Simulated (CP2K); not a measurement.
**C2H2AlCl (SMILES [Cl][Al]1[CH]=[CH]1) at GFN2-xTB**

Aim: the energy difference between two shapes of C2H2AlCl at GFN2-xTB, from 2 runs. 

Program for the calculation: CP2K 2026.2.

1 further run of the same task is left out (set aside as unsound or not needed).

### Step 1. The structure to begin with

The species is C2H2AlCl (6 atoms), meant as a singlet with charge 0. SMILES: `[Cl][Al]1[CH]=[CH]1`. Geometry: a GFN2-xTB relaxation, a rough one for these elements and not checked as a minimum.

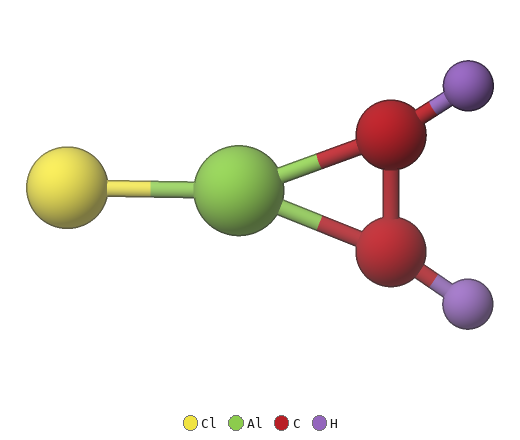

Viewed from a chosen angle; chlorine yellow, aluminium green, carbon red, hydrogen purple.

### Step 2. Energy and gradient at GFN2-xTB

Contents of molecule.inp:

```
&GLOBAL
  PROJECT molecule
  RUN_TYPE ENERGY_FORCE
  PRINT_LEVEL MEDIUM
&END GLOBAL

&FORCE_EVAL
  METHOD Quickstep
  &DFT
    &QS
      METHOD XTB
      EPS_DEFAULT 1.0E-10
      &XTB
        GFN_TYPE TBLITE
        &TBLITE
          METHOD GFN2
        &END TBLITE
        CHECK_ATOMIC_CHARGES F
      &END XTB
    &END QS
    &POISSON
      PERIODIC NONE
      POISSON_SOLVER ANALYTIC
    &END POISSON
    &SCF
      SCF_GUESS ATOMIC
      EPS_SCF 1.0E-06
      MAX_SCF 150
      ADDED_MOS 2
      &DIAGONALIZATION
        ALGORITHM STANDARD
      &END DIAGONALIZATION
      &MIXING
        METHOD DIRECT_P_MIXING
        ALPHA 0.4
      &END MIXING
      &SMEAR ON
        METHOD FERMI_DIRAC
        ELECTRONIC_TEMPERATURE [K] 300
      &END SMEAR
    &END SCF
    &PRINT
      &MOMENTS
        PERIODIC F
        REFERENCE COM
        MAX_MOMENT 1
      &END MOMENTS
      &MO ON
        ENERGIES T
        OCCUPATION_NUMBERS T
        NDIGITS 6
        &EACH
          QS_SCF 0
        &END EACH
        ADD_LAST NUMERIC
      &END MO
      &HIRSHFELD OFF
      &END HIRSHFELD
    &END PRINT
  &END DFT
  &SUBSYS
    &CELL
      ABC 15 16.6 14.1
      PERIODIC NONE
    &END CELL
    &COORD
      Cl    -1.458840    -2.643610     0.987050
      Al    -0.531490    -0.965850     0.360730
      C      0.753860     0.139540    -0.544910
      C     -0.173080     0.909640     0.152040
      H      1.573020     0.560390    -1.130280
      H     -0.163460     1.999890     0.175370
    &END COORD
    &TOPOLOGY
      &CENTER_COORDINATES
      &END CENTER_COORDINATES
    &END TOPOLOGY
  &END SUBSYS
  &PRINT
    &FORCES ON
    &END FORCES
  &END PRINT
&END FORCE_EVAL
```

Launch:

```
$ OMP_NUM_THREADS=1 cp2k.psmp -i molecule.inp -o molecule.out
```

Log:

```text
CP2K| version string:                                       CP2K version 2026.2
[...]
 GLOBAL| Method name                                                        CP2K
[...]
 GLOBAL| Run type                                                   ENERGY_FORCE
[...]
                             - Atoms:                                          6
[...]
                             - Spherical basis functions:                     28
[...]
 Number of electrons:                                                         20
[...]
  *** SCF run converged in    23 steps ***
[...]
  Fermi energy:                                                -0.29809859620334
[...]
 TB_DIPOLE| Moment [Debye]         -0.84196589      -1.52428754       0.57107697
 TB_DIPOLE| Derivative [a.u.]       0.00000000       0.00000000       0.00000000
[...]
 ENERGY| Total FORCE_EVAL ( QS ) energy [hartree]            -10.848153533990413
 FORCES| Atomic forces [hartree/bohr]
 FORCES|   Atom     x               y               z               |f|
 FORCES|      1  8.71885646E-05  6.51510866E-05 -3.75552070E-05   1.15138627E-04
 FORCES|      2 -1.13813679E-06 -9.33436460E-05 -5.32560351E-05   1.07473424E-04
 FORCES|      3 -9.76860050E-05  3.87706729E-05  8.06667258E-05   1.32487136E-04
 FORCES|      4 -1.43765702E-04 -3.03692630E-04  1.15778417E-04   3.55390535E-04
 FORCES|      5  1.52069578E-05 -4.22431150E-05 -9.62460269E-06   4.59169393E-05
 FORCES|      6  1.40194322E-04  3.35357632E-04 -9.60092978E-05   3.75948100E-04
 FORCES| Sum     1.07146280E-16  4.16333634E-17  5.29361711E-17
 FORCES| Total atomic force                                       1.26553943E-16
[...]
```

It took 0.3 s on 1 thread of Arm Neoverse V1, shared host.

### Step 3. The distorted shape, same level

Contents of gas.inp:

```
&GLOBAL
    PROJECT gas
    RUN_TYPE ENERGY_FORCE
    PRINT_LEVEL MEDIUM
&END GLOBAL

&FORCE_EVAL
    METHOD Quickstep
    &DFT
        CHARGE 0
        MULTIPLICITY 1
        &QS
            METHOD XTB
            EPS_DEFAULT 1.0E-10
            &XTB
                GFN_TYPE TBLITE
                &TBLITE
                    METHOD GFN2
                &END TBLITE
                CHECK_ATOMIC_CHARGES F
            &END XTB
        &END QS
        &POISSON
            PERIODIC NONE
            POISSON_SOLVER ANALYTIC
        &END POISSON
        &SCF
            SCF_GUESS ATOMIC
            EPS_SCF 1.0E-06
            MAX_SCF 150
            ADDED_MOS 2
            &DIAGONALIZATION
                ALGORITHM STANDARD
            &END DIAGONALIZATION
            &MIXING
                METHOD DIRECT_P_MIXING
                ALPHA 0.4
            &END MIXING
            &SMEAR ON
                METHOD FERMI_DIRAC
                ELECTRONIC_TEMPERATURE [K] 300
            &END SMEAR
        &END SCF
        &PRINT
            &MOMENTS
                PERIODIC F
                REFERENCE COM
                MAX_MOMENT 1
            &END MOMENTS
            &MO ON
                ENERGIES T
                OCCUPATION_NUMBERS T
                NDIGITS 6
                &EACH
                    QS_SCF 0
                &END EACH
                ADD_LAST NUMERIC
            &END MO
            &HIRSHFELD OFF
            &END HIRSHFELD
        &END PRINT
    &END DFT
    &SUBSYS
        &CELL
            ABC [angstrom] 15 16.6 14.1
            PERIODIC NONE
        &END CELL
        &COORD
            Cl    -1.458840    -2.643610     0.987050
            Al    -0.531490    -0.965850     0.360730
            C      1.078310    -0.130013    -0.788858
            C     -0.173080     0.909640     0.152040
            H      1.573020     0.560390    -1.130280
            H     -0.163460     1.999890     0.175370
        &END COORD
        &TOPOLOGY
            &CENTER_COORDINATES
            &END CENTER_COORDINATES
        &END TOPOLOGY
    &END SUBSYS
    &PRINT
        &FORCES ON
        &END FORCES
    &END PRINT
&END FORCE_EVAL
```

Launch:

```
$ OMP_NUM_THREADS=1 cp2k.psmp -i gas.inp > gas.out 2>&1
```

Log:

```text
CP2K| version string:                                       CP2K version 2026.2
[...]
 GLOBAL| Method name                                                        CP2K
[...]
 GLOBAL| Run type                                                   ENERGY_FORCE
[...]
                             - Atoms:                                          6
[...]
                             - Spherical basis functions:                     28
[...]
 Number of electrons:                                                         20
[...]
  *** SCF run converged in    25 steps ***
[...]
  Fermi energy:                                                -0.30694638931371
[...]
 TB_DIPOLE| Moment [Debye]         -0.88936196      -1.09586408       0.61723460
 TB_DIPOLE| Derivative [a.u.]       0.00000000       0.00000000       0.00000000
[...]
 ENERGY| Total FORCE_EVAL ( QS ) energy [hartree]            -10.729213835029398
 FORCES| Atomic forces [hartree/bohr]
 FORCES|   Atom     x               y               z               |f|
 FORCES|      1 -2.14660393E-05 -1.86548065E-03 -1.15681712E-05   1.86564001E-03
 FORCES|      2  3.20818118E-02  3.16534580E-02 -2.25474006E-02   5.03941398E-02
 FORCES|      3 -1.99537518E-01 -7.43757396E-02  1.43369729E-01   2.56713558E-01
 FORCES|      4  5.61882226E-02 -6.64364914E-02 -4.27733053E-02   9.69560694E-02
 FORCES|      5  1.09750995E-01  1.21887088E-01 -7.66119664E-02   1.81027999E-01
 FORCES|      6  1.53795462E-03 -1.08628348E-02 -1.42548809E-03   1.10633856E-02
 FORCES| Sum    -4.11996826E-18  2.94902991E-17 -2.32019265E-17
 FORCES| Total atomic force                                       3.77489241E-17
[...]
```

Wall time 0.3 s (1 thread of Arm Neoverse V1, shared host).

### Step 4. Results

At GFN2-xTB:

| quantity | value |
| --- | --- |
| first shape: total energy | -10.84815 Eh |
| first shape: dipole moment (from atomic charges alone) | 1.83 D |
| first shape: HOMO energy | -8.93 eV |
| first shape: LUMO energy | -7.29 eV |
| first shape: HOMO–LUMO gap | 1.64 eV |
| first shape: largest force on an atom | 0.019 eV/Å |
| distorted shape: total energy | -10.72921 Eh |
| distorted shape: dipole moment (from atomic charges alone) | 1.54 D |
| distorted shape: HOMO energy | -9.23 eV |
| distorted shape: LUMO energy | -7.48 eV |
| distorted shape: HOMO–LUMO gap | 1.75 eV |
| distorted shape: largest force on an atom | 13.201 eV/Å |
| energy change with the atoms displaced | 3.237 eV |

With the atoms displaced the energy rises by 3.24 eV (312 kJ/mol). The dipole (first shape) comes from point charges on the atoms alone, without atomic dipoles, so it is partial. The dipole (distorted shape) comes from point charges on the atoms alone, without atomic dipoles, so it is partial.
